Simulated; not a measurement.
CH₇GeInO

```xyz
11

Ge   -0.1941    2.1078    0.4826
O     0.4920    0.4669    0.3454
C    -0.3122   -0.5127   -0.2821
In    0.7258   -2.4241   -0.3261
H    -0.4978    2.6356   -0.9339
H     0.8793    2.9419    1.1901
H    -1.4992    2.0296    1.2996
H    -0.5668   -0.2312   -1.3157
H    -1.2714   -0.6501    0.2408
H    -0.0611   -3.7892   -1.0498
H     2.3055   -2.5743    0.3491
```

Geometry: PBE0-D4/def2-TZVP; core potentials replace the inner electrons of In.

Method: RKS PBE0-D4/def2-TZVPP.

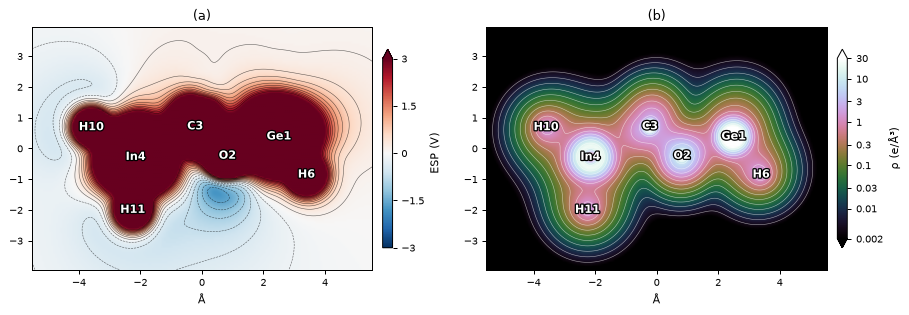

Figure 1. (a) electrostatic potential; (b) electron density on the plane of atoms C3, In4 and H10.

Question: What does the map show?

Answer: Atoms in the plane: Ge, O, C, In and H. C–O (1.41 Å): the density is about 2 e/Å³ at the midpoint, with its minimum of 1.7 e/Å³ about 0.5 Å from C. Ge–O (1.78 Å): the density is about 0.98 e/Å³ at the midpoint. C–In (2.18 Å): ρ at the midpoint is about 0.67 e/Å³. Ge–H (1.53 Å): ρ is about 1.1 e/Å³ halfway. In–H (1.72 Å): ρ is about 1.2 e/Å³ halfway. In this plane, outside the dense part of the molecule, the potential is most negative (−1.8 V) near O2.

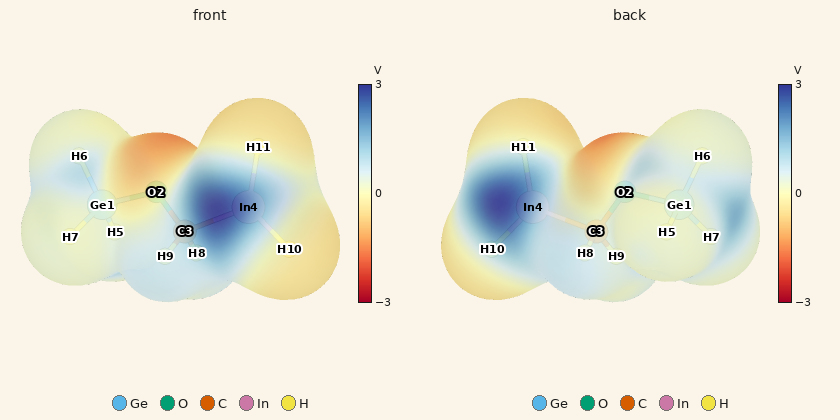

Figure 2. The electrostatic potential painted on the density surface at 0.002 e/bohr³, seen from the front and from behind; the colour scale runs from red (negative) to blue (positive).

Question: Which sites attract a positive test charge, and which a negative one?

Answer: A positive charge is drawn to the negative regions and a negative charge to the positive ones. The most negative region (about −1.4 V) lies over O2, the most positive (about +2.9 V) over In4. O2 is a likely acceptor of a hydrogen bond.

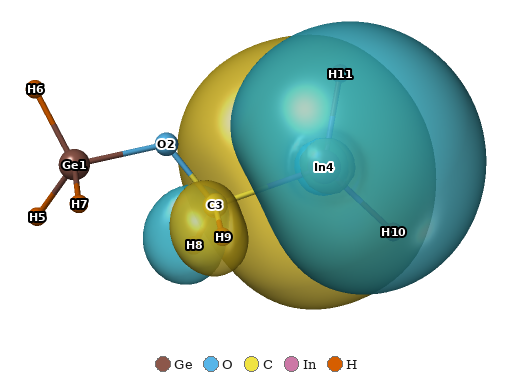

Figure 3. One frontier orbital at ±0.04 Å⁻³ᐟ² (yellow and cyan are the two phases), seen at a tilt.

Question: Which orbital is it: HOMO or LUMO?

Answer: The LUMO, at −1.56 eV. It lies mainly on In4 (about 85 %).

Timing: the PBE0-D4/def2-TZVPP single point behind this (11 atoms in its input) took 2 s on 4 threads of Intel Xeon 6975P-C. Command: `dft run in.yaml --threads 4 --pin off --events-out ev --progress --plain --max-ram 10444MiB`. The host was shared with other jobs. The program was a development build.
